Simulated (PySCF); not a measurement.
## Electronic structure of C$_{3}$H$_{8}$N$_{2}$Si (SMILES N#C[SiH2]CCN) in real space

```xyz
14

N    -3.8318    1.0051    0.3634
C    -2.7731    0.5848    0.4917
Si   -1.0451   -0.1119    0.7230
C    -0.0361    0.6090   -0.7249
C     1.1980   -0.2744   -0.8182
N     1.5347   -0.6482    0.5500
H    -1.2039   -1.5611    0.6285
H    -0.6314    0.3776    2.0373
H    -0.5830    0.6199   -1.6660
H     0.2527    1.6395   -0.5141
H     2.0241    0.2178   -1.3542
H     0.9482   -1.1918   -1.3562
H     1.9421    0.1429    1.0368
H     2.2040   -1.4098    0.5808
```

Geometry: GFN2-xTB.

Theory: PBE0/pcSseg-1, SCF density, gas phase, non-relativistic (PySCF).

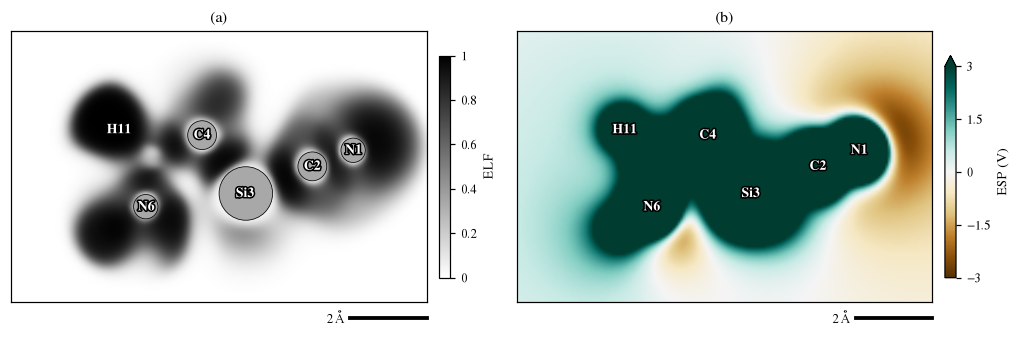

Figure 1. (a) ELF; (b) electrostatic potential on the plane of atoms C2, Si3 and C4. Grey discs cover the atomic cores in the ELF map.

### What do the fields say about this system?

- The section cuts through N, C, Si and H sites.
- C–N (1.15 Å): the ELF peaks at about 0.90 between the atoms (a multiple bond).
- C–Si (1.88 Å): the ELF peaks at about 1 between the atoms, as expected for a covalent bond.
- The ELF also peaks beside N1, away from the bonds: lone-pair regions.
- In this plane, outside the dense part of the molecule, the potential is most negative (−2.6 V) near N1.

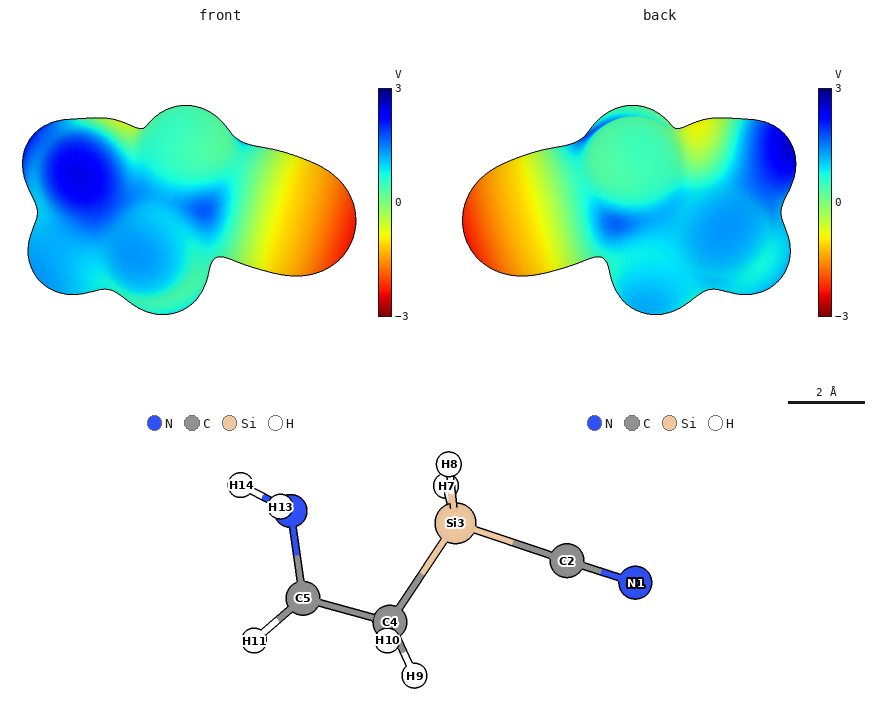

Figure 2. The molecular electrostatic potential painted on the density surface at 0.004 e/bohr³, seen from the front and from behind; red is negative and blue positive. The bare structure is drawn below in the same view.

### Describe the electrostatic potential map.

The most negative region (about −2.3 V) lies over N1, the most positive (about +2.5 V) over H13 and H14. N1 is a likely acceptor of a hydrogen bond.

### How polar is the molecule by this calculation?

Its dipole moment is 6.47 D.

The PBE0/pcSseg-1 NMR shielding run behind this (14 atoms in its input) took 42 s of wall time on one thread of Arm Neoverse N1, with a peak memory of 0.67 GiB. The host was shared with other jobs.
